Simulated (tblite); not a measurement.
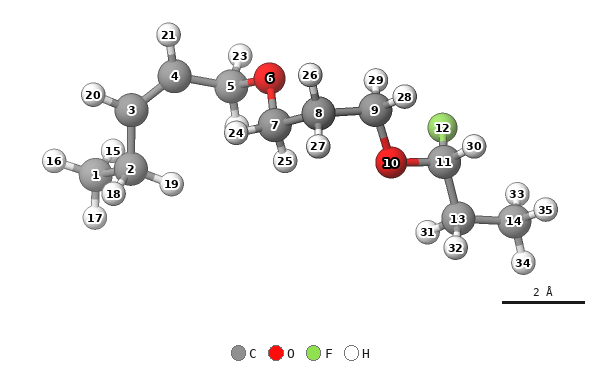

Fig. 1: The structure as given in the input (ball-and-stick view, seen at a tilt; atoms are numbered from 1 in the order of the input). Bond lengths as drawn: C–C 1.35 to 1.54 Å, C–F 1.36 Å, C–H 1.08 to 1.11 Å and C–O 1.42 to 1.43 Å.

Geometry relaxation of C11H21FO2 (part 1 of 2)

- system: C11H21FO2
- method: GFN2-xTB geometry optimisation, gas phase (tblite 0.8.0)

Input:
```
{"job": {"xc": "GFN2-xTB", "basis": "xTB", "kind": "relax"}, "charge": 0, "multiplicity": 1}
C      4.977300    -2.041400    -0.233600
C      4.066300    -0.848500    -0.560000
C      4.137600     0.177700     0.539500
C      3.149000     0.529900     1.382500
C      1.773500    -0.063200     1.507300
O      0.798800     0.966300     1.313300
C      0.538600     1.233800    -0.066800
C     -0.564100     2.279100    -0.154200
C     -1.908700     1.728900     0.320800
O     -2.372500     0.742100    -0.599700
C     -3.631100     0.204700    -0.217300
F     -3.470500    -0.398300     0.992600
C     -4.060100    -0.834500    -1.226900
C     -5.399800    -1.445300    -0.897400
H      4.644900    -2.533100     0.687800
H      6.007900    -1.724500    -0.092700
H      4.934600    -2.765000    -1.044800
H      4.399900    -0.394600    -1.487200
H      3.051000    -1.204300    -0.720600
H      5.079000     0.719700     0.621400
H      3.353800     1.318100     2.116600
H      1.584600    -0.898600     0.826500
H      1.653800    -0.434300     2.531900
H      1.436300     1.618900    -0.538300
H      0.249200     0.311500    -0.573000
H     -0.314500     3.143100     0.458900
H     -0.657400     2.602000    -1.201300
H     -2.641400     2.552900     0.353900
H     -1.825200     1.304300     1.322600
H     -4.371800     1.004400    -0.114100
H     -3.296100    -1.631200    -1.282100
H     -4.093800    -0.382600    -2.233300
H     -5.377700    -1.938700     0.080100
H     -5.680600    -2.192400    -1.637000
H     -6.182200    -0.674500    -0.873300
```

The first line tells a small driver script what to run in tblite; the rest is the geometry in Å.

Hardware: 1 CPU thread, shared host.

Launch command:
```bash
OMP_NUM_THREADS=1 python <driver script> task.json out
```

What the program printed:
```
step      E/eV     max force
  0   -1281.69224    1.738
  1   -1281.79179    0.972
  2   -1281.81129    0.540
  3   -1281.82168    0.205
  4   -1281.83107    0.144
  5   -1281.83388    0.126
  6   -1281.83650    0.089
  7   -1281.83823    0.106
  8   -1281.83994    0.094
  9   -1281.84104    0.066
 10   -1281.84201    0.066
 11   -1281.84294    0.061
 12   -1281.84382    0.062
 13   -1281.84451    0.064
 14   -1281.84508    0.066
 15   -1281.84566    0.052
 16   -1281.84628    0.061
 17   -1281.84685    0.051
 18   -1281.84735    0.051
 19   -1281.84785    0.049
 20   -1281.84840    0.049
 21   -1281.84898    0.048
 22   -1281.84954    0.052
 23   -1281.85008    0.052
 24   -1281.85059    0.043
 25   -1281.85105    0.040
 26   -1281.85105    0.040
 27   -1281.85125    0.034
 28   -1281.85157    0.037
 29   -1281.85172    0.036
 30   -1281.85196    0.041
 31   -1281.85216    0.031
 32   -1281.85236    0.039
 33   -1281.85262    0.039
 34   -1281.85287    0.040
 35   -1281.85310    0.041
 36   -1281.85331    0.035
 37   -1281.85352    0.028
 38   -1281.85370    0.026
 39   -1281.85384    0.025
 40   -1281.85396    0.022
 41   -1281.85410    0.026
 42   -1281.85427    0.027
 43   -1281.85444    0.025
 44   -1281.85460    0.026
 45   -1281.85478    0.032
 46   -1281.85503    0.036
 47   -1281.85534    0.037
 48   -1281.85567    0.032
 49   -1281.85599    0.033
 50   -1281.85631    0.039
 51   -1281.85667    0.040
 52   -1281.85702    0.033
 53   -1281.85725    0.025
 54   -1281.85738    0.018
 55   -1281.85748    0.018
 56   -1281.85760    0.022
 57   -1281.85773    0.025
 58   -1281.85785    0.019
 59   -1281.85794    0.018
 60   -1281.85802    0.018
 61   -1281.85810    0.017
 62   -1281.85819    0.020
 63   -1281.85828    0.020
 64   -1281.85838    0.021
 65   -1281.85849    0.019
 66   -1281.85859    0.020
 67   -1281.85870    0.022
 68   -1281.85882    0.023
 69   -1281.85899    0.023
 70   -1281.85916    0.024
 71   -1281.85931    0.024
 72   -1281.85943    0.021
 73   -1281.85954    0.019
 74   -1281.85966    0.019
 75   -1281.85978    0.022
 76   -1281.85990    0.022
 77   -1281.86003    0.024
 78   -1281.86018    0.026
 79   -1281.86034    0.025
 80   -1281.86049    0.021
 81   -1281.86062    0.020
 82   -1281.86076    0.029
 83   -1281.86091    0.032
 84   -1281.86103    0.024
 85   -1281.86115    0.019
 86   -1281.86128    0.023
 87   -1281.86144    0.032
 88   -1281.86163    0.032
 89   -1281.86179    0.026
 90   -1281.86195    0.029
 91   -1281.86212    0.030
 92   -1281.86235    0.044
 93   -1281.86260    0.042
 94   -1281.86284    0.027
 95   -1281.86306    0.036
 96   -1281.86326    0.042
 97   -1281.86345    0.036
 98   -1281.86359    0.027
 99   -1281.86372    0.024
100   -1281.86384    0.030
101   -1281.86396    0.027
102   -1281.86407    0.022
103   -1281.86419    0.018
104   -1281.86431    0.025
105   -1281.86444    0.031
106   -1281.86456    0.029
107   -1281.86467    0.021
108   -1281.86481    0.022
109   -1281.86500    0.041
110   -1281.86525    0.054
111   -1281.86555    0.053
112   -1281.86588    0.038
113   -1281.86627    0.037
114   -1281.86669    0.050
115   -1281.86705    0.040
116   -1281.86719    0.042
117   -1281.86754    0.030
118   -1281.86782    0.030
119   -1281.86815    0.036
120   -1281.86847    0.035
121   -1281.86872    0.031
122   -1281.86892    0.026
123   -1281.86911    0.026
124   -1281.86927    0.031
125   -1281.86938    0.024
126   -1281.86945    0.016
127   -1281.86950    0.014
128   -1281.86954    0.016
129   -1281.86959    0.014
130   -1281.86963    0.009
131   -1281.86965    0.011
132   -1281.86969    0.012
133   -1281.86972    0.011
134   -1281.86976    0.011
135   -1281.86979    0.009
136   -1281.86982    0.011
137   -1281.86986    0.014
138   -1281.86990    0.013
139   -1281.86993    0.011
140   -1281.86996    0.009
141   -1281.86997    0.007
142   -1281.86999    0.008
143   -1281.87000    0.007
144   -1281.87001    0.008
145   -1281.87003    0.008
146   -1281.87004    0.008
147   -1281.87006    0.008
148   -1281.87007    0.008
149   -1281.87009    0.011
150   -1281.87011    0.011
151   -1281.87013    0.009
152   -1281.87015    0.010
153   -1281.87018    0.009
154   -1281.87020    0.011
155   -1281.87022    0.012
156   -1281.87025    0.012
157   -1281.87028    0.012
158   -1281.87030    0.009
159   -1281.87032    0.009
160   -1281.87034    0.010
161   -1281.87037    0.013
162   -1281.87040    0.011
163   -1281.87043    0.010
164   -1281.87045    0.009
165   -1281.87047    0.009
166   -1281.87049    0.010
167   -1281.87051    0.009
168   -1281.87053    0.010
169   -1281.87055    0.010
170   -1281.87058    0.011
171   -1281.87061    0.011
172   -1281.87065    0.013
173   -1281.87069    0.014
174   -1281.87073    0.013
175   -1281.87077    0.011
176   -1281.87080    0.011
177   -1281.87084    0.014
178   -1281.87088    0.016
179   -1281.87094    0.015
180   -1281.87099    0.014
181   -1281.87105    0.014
182   -1281.87110    0.013
183   -1281.87115    0.016
184   -1281.87121    0.017
185   -1281.87126    0.016
186   -1281.87132    0.014
187   -1281.87139    0.019
188   -1281.87147    0.018
189   -1281.87155    0.020
190   -1281.87164    0.017
191   -1281.87174    0.018
192   -1281.87186    0.021
193   -1281.87199    0.021
194   -1281.87212    0.024
195   -1281.87225    0.031
196   -1281.87238    0.030
197   -1281.87250    0.024
198   -1281.87264    0.022
199   -1281.87276    0.025
200   -1281.87290    0.025
201   -1281.87305    0.026
202   -1281.87321    0.029
203   -1281.87336    0.026
204   -1281.87348    0.021
205   -1281.87358    0.019
206   -1281.87368    0.016
207   -1281.87376    0.015
208   -1281.87381    0.015
209   -1281.87386    0.012
210   -1281.87390    0.011
211   -1281.87394    0.010
212   -1281.87398    0.010
213   -1281.87400    0.009
214   -1281.87403    0.010
215   -1281.87406    0.009
216   -1281.87408    0.010
217   -1281.87410    0.008
218   -1281.87411    0.007
219   -1281.87413    0.007
220   -1281.87414    0.007
221   -1281.87415    0.007
222   -1281.87416    0.007
223   -1281.87417    0.008
224   -1281.87419    0.007
225   -1281.87420    0.007
226   -1281.87421    0.006
227   -1281.87422    0.006
228   -1281.87422    0.005
229   -1281.87423    0.005
230   -1281.87424    0.003
```

Trajectory as extended XYZ (Å, eV, eV/Å), 6 of the 12 frames kept, from step=0 to step=230:
```
35
Properties=species:S:1:pos:R:3:forces:R:3 step=0 energy=-1281.69224
C     4.9773   -2.0414   -0.2336   -0.2410  -0.0680   0.1310
C     4.0663   -0.8485   -0.5600    0.2540  -0.0580   0.5210
C     4.1376    0.1777    0.5395   -1.0240   0.4400   0.4200
C     3.1490    0.5299    1.3825    1.1830  -0.3670  -0.3700
C     1.7735   -0.0632    1.5073   -0.0160   0.5860  -0.0300
O     0.7988    0.9663    1.3133   -0.0820  -0.4370  -0.3070
C     0.5386    1.2338   -0.0668    0.0180   0.0500   0.8460
C    -0.5641    2.2791   -0.1542   -0.2860  -0.1510  -0.2990
C    -1.9087    1.7289    0.3208   -0.0890   0.2500  -0.3210
O    -2.3725    0.7421   -0.5997   -0.9470  -0.2200   0.4100
C    -3.6311    0.2047   -0.2173    1.4910   0.2870  -0.8460
F    -3.4705   -0.3983    0.9926   -0.2200  -0.1110   0.5640
C    -4.0601   -0.8345   -1.2269    0.4310  -0.4150  -1.0000
C    -5.3998   -1.4453   -0.8974   -0.6650  -0.0580   0.3640
H     4.6449   -2.5331    0.6878    0.0540   0.1290  -0.2150
H     6.0079   -1.7245   -0.0927   -0.0290   0.0370  -0.0470
H     4.9346   -2.7650   -1.0448    0.0690  -0.0210   0.0260
H     4.3999   -0.3946   -1.4872    0.1370   0.1440  -0.1950
H     3.0510   -1.2043   -0.7206   -0.0750   0.0160   0.1180
H     5.0790    0.7197    0.6214   -0.1480  -0.2210  -0.0930
H     3.3538    1.3181    2.1166   -0.1710  -0.3120  -0.3240
H     1.5846   -0.8986    0.8265    0.0760   0.0320  -0.1120
H     1.6538   -0.4343    2.5319   -0.1650   0.1560  -0.0100
H     1.4363    1.6189   -0.5383    0.4350   0.1320  -0.1980
H     0.2492    0.3115   -0.5730   -0.1830  -0.1160  -0.0860
H    -0.3145    3.1431    0.4589    0.0880  -0.0430   0.0500
H    -0.6574    2.6020   -1.2013   -0.0120  -0.0970   0.2530
H    -2.6414    2.5529    0.3539   -0.0040  -0.0380   0.0160
H    -1.8252    1.3043    1.3226    0.1510  -0.0730   0.0540
H    -4.3718    1.0044   -0.1141   -0.1740   0.1360   0.2540
H    -3.2961   -1.6312   -1.2821   -0.1720   0.3510   0.2040
H    -4.0938   -0.3826   -2.2333    0.0320   0.0550   0.4100
H    -5.3777   -1.9387    0.0801    0.0290   0.1550  -0.1690
H    -5.6806   -2.1924   -1.6370    0.0540   0.0670  -0.0160
H    -6.1822   -0.6745   -0.8733    0.1990  -0.2190   0.0010
35
Properties=species:S:1:pos:R:3:forces:R:3 step=41 energy=-1281.85410
C     4.9544   -2.0257   -0.2132    0.0010   0.0000   0.0030
C     4.0317   -0.8555   -0.5563   -0.0090   0.0060   0.0000
C     4.0846    0.2012    0.5023   -0.0140   0.0140   0.0030
C     3.1411    0.5305    1.3721    0.0150  -0.0110   0.0020
C     1.7622   -0.0531    1.5052    0.0080   0.0070   0.0000
O     0.7522    0.9159    1.2942   -0.0180  -0.0150   0.0110
C     0.5418    1.2179   -0.0664   -0.0030   0.0000   0.0020
C    -0.5648    2.2617   -0.1738   -0.0200  -0.0020   0.0060
C    -1.8935    1.7233    0.3410   -0.0110  -0.0070   0.0100
O    -2.3657    0.7091   -0.5426    0.0100   0.0010  -0.0010
C    -3.5820    0.1831   -0.1993    0.0080   0.0080  -0.0110
F    -3.4879   -0.4605    1.0314    0.0130  -0.0150   0.0140
C    -4.0252   -0.8282   -1.2493   -0.0050  -0.0020   0.0020
C    -5.3889   -1.4221   -0.9211   -0.0030   0.0010  -0.0030
H     4.6314   -2.5043    0.7082   -0.0050   0.0010   0.0110
H     5.9774   -1.6814   -0.0800    0.0040   0.0140   0.0020
H     4.9407   -2.7635   -1.0119    0.0000  -0.0110   0.0010
H     4.3599   -0.4143   -1.5018   -0.0140  -0.0030  -0.0050
H     3.0152   -1.2242   -0.6909   -0.0060  -0.0010  -0.0090
H     5.0310    0.7272    0.5520    0.0080  -0.0130  -0.0040
H     3.3319    1.3301    2.0765   -0.0060   0.0080  -0.0100
H     1.6118   -0.9043    0.8281    0.0000   0.0020   0.0220
H     1.6148   -0.3933    2.5362    0.0070   0.0010  -0.0150
H     1.4678    1.6036   -0.5186    0.0100   0.0070  -0.0110
H     0.2408    0.3103   -0.6100    0.0030  -0.0080  -0.0110
H    -0.2935    3.1306    0.4260    0.0040   0.0000  -0.0090
H    -0.6726    2.5598   -1.2166    0.0020  -0.0010  -0.0010
H    -2.6408    2.5295    0.3914    0.0090  -0.0010   0.0040
H    -1.7512    1.3048    1.3431   -0.0030   0.0020   0.0060
H    -4.3438    0.9707   -0.0355   -0.0070   0.0000   0.0030
H    -3.2693   -1.6135   -1.2886    0.0020   0.0040  -0.0040
H    -4.0428   -0.3177   -2.2124    0.0060   0.0010   0.0020
H    -5.3655   -1.8966    0.0568    0.0000   0.0030  -0.0050
H    -5.6599   -2.1686   -1.6629    0.0030   0.0020  -0.0030
H    -6.1549   -0.6498   -0.9115    0.0090   0.0100  -0.0020
```

The GFN2-xTB geometry optimisation behind this (35 atoms in its input) took 3.2 s of wall time on one thread of Intel Xeon 6985P-C. The machine was shared with other jobs, which can slow a run.
